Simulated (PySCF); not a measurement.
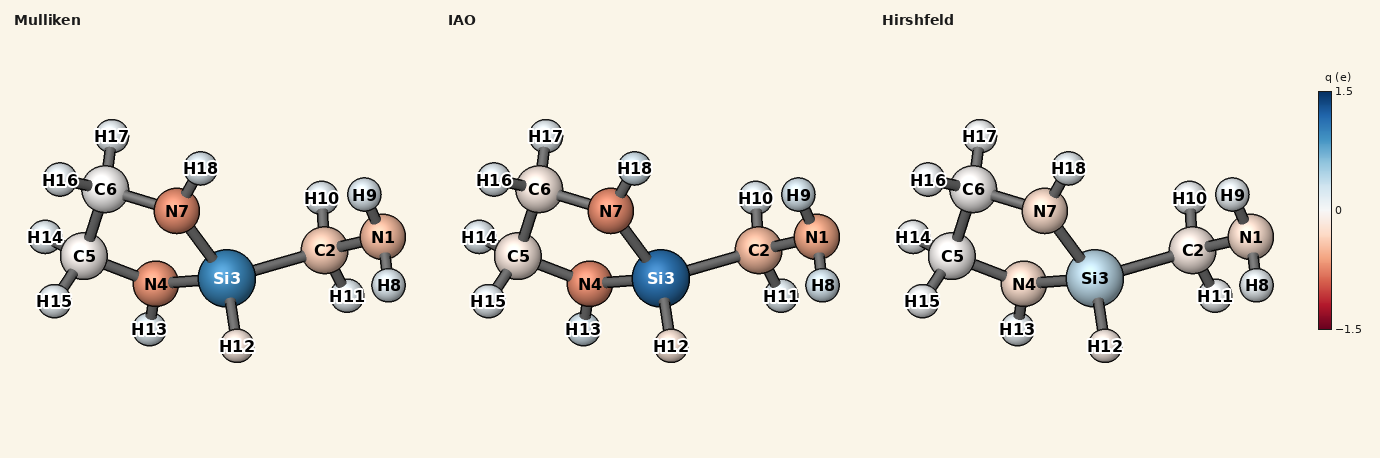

Atomic charges of one calculation by 3 schemes, on one colour scale. The computed structure is the end point of a GFN2-xTB optimisation. No frequency run is at hand to confirm it as a minimum. Method: PBE0/pcSseg-1 (PySCF 2.14.0).

### Which scheme gives the most polar picture (largest mean size of the charges)?

The IAO charges are the largest in size here, and the Hirshfeld charges the smallest.

### On which atom do the schemes disagree most?

On Si3 (from 0.40 to 1.11 e).

List the charges (e), one line for each set of equivalent atoms.

```json
{"atom": "N1", "Mulliken": "−0.46", "IAO": "−0.57", "Hirshfeld": "−0.24"}
{"atom": "C2", "Mulliken": "−0.37", "IAO": "−0.46", "Hirshfeld": "−0.13"}
{"atom": "Si3", "Mulliken": "0.96", "IAO": "1.11", "Hirshfeld": "0.40"}
{"atom": "N4", "Mulliken": "−0.67", "IAO": "−0.69", "Hirshfeld": "−0.25"}
{"atom": "C5", "Mulliken": "−0.05", "IAO": "−0.14", "Hirshfeld": "−0.03"}
{"atom": "C6", "Mulliken": "−0.01", "IAO": "−0.14", "Hirshfeld": "−0.03"}
{"atom": "N7", "Mulliken": "−0.68", "IAO": "−0.70", "Hirshfeld": "−0.26"}
{"atom": "H8", "Mulliken": "0.17", "IAO": "0.24", "Hirshfeld": "0.10"}
{"atom": "H9", "Mulliken": "0.16", "IAO": "0.23", "Hirshfeld": "0.10"}
{"atom": "H10", "Mulliken": "0.14", "IAO": "0.15", "Hirshfeld": "0.04"}
{"atom": "H11", "Mulliken": "0.13", "IAO": "0.15", "Hirshfeld": "0.04"}
{"atom": "H12", "Mulliken": "−0.14", "IAO": "−0.19", "Hirshfeld": "−0.11"}
{"atom": "H13", "Mulliken": "0.19", "IAO": "0.25", "Hirshfeld": "0.11"}
{"atom": "H14", "Mulliken": "0.12", "IAO": "0.14", "Hirshfeld": "0.04"}
{"atom": "H15", "Mulliken": "0.11", "IAO": "0.11", "Hirshfeld": "0.03"}
{"atom": "H16", "Mulliken": "0.12", "IAO": "0.13", "Hirshfeld": "0.04"}
{"atom": "H17", "Mulliken": "0.10", "IAO": "0.12", "Hirshfeld": "0.03"}
{"atom": "H18", "Mulliken": "0.18", "IAO": "0.25", "Hirshfeld": "0.11"}
```

The geometry is semi-empirical. Around Si such bond lengths and angles can be off by a tenth of an ångström or more and by several degrees, and values that hang on the shape move with them.

Time and hardware: the PBE0/pcSseg-1 NMR shielding run behind this (18 atoms in its input) needed 23 s of wall time on one thread of Arm Neoverse V1, with a peak memory of 0.82 GiB. The host was shared, so the time is rough.
